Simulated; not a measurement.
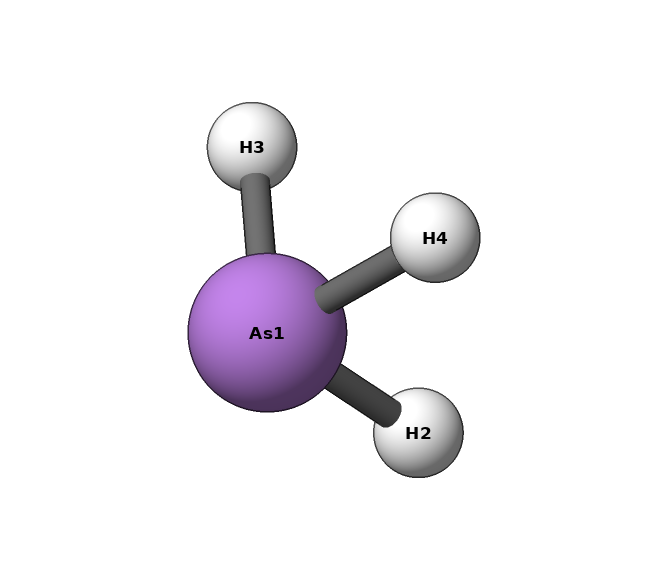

The questions are on Mulliken charges. The computed structure is the end point of a PBE0-D4/def2-TZVP optimisation. No frequency run is at hand to confirm it as a minimum. Properties computed with RKS PBE0-D4/def2-TZVP.

List the Mulliken charges.

```csv
atom,value (e)
As1,−0.21
H2,0.07
H3,0.07
H4,0.07
```

Mulliken values depend strongly on the basis set and can even reverse the polarity of a bond.

The PBE0-D4/def2-TZVP relaxation behind this (4 atoms in its input) took 1.4 s on 4 threads of Arm Neoverse V1. The host was shared, and the program was a development build.
